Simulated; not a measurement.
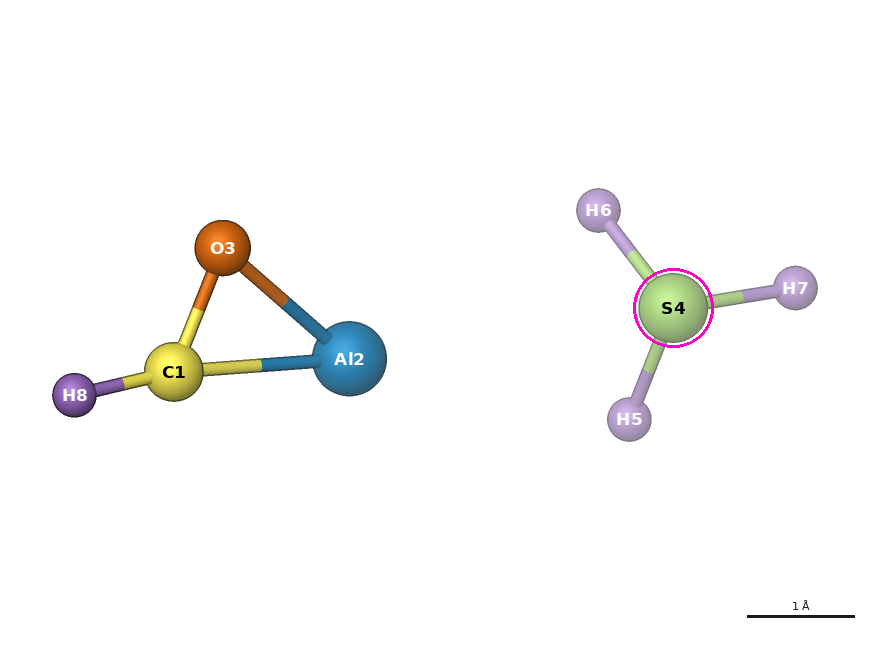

Orthographic view. Depth is shown by fading: the farther an atom, the more it takes the colour of the background. State: charge +1, singlet. Computed geometry: PBE0-D4/def2-TZVP optimisation. No frequency run is at hand to confirm it as a minimum.

### Name the neighbours of the circled atom.

The circled atom is S4; it is bonded to H5, H6, H7.

### Which atom is nearest the viewer?

H8, 2.0 Å in front of the mean position.

### Which two atoms are farthest apart in space?

H7 and H8, 7.71 Å.

Cost: the PBE0-D4/def2-TZVP run behind this (8 atoms in its input) took 2.4 min of wall time on 2 threads of Arm Neoverse V1. The host was shared, and the program was a development build.
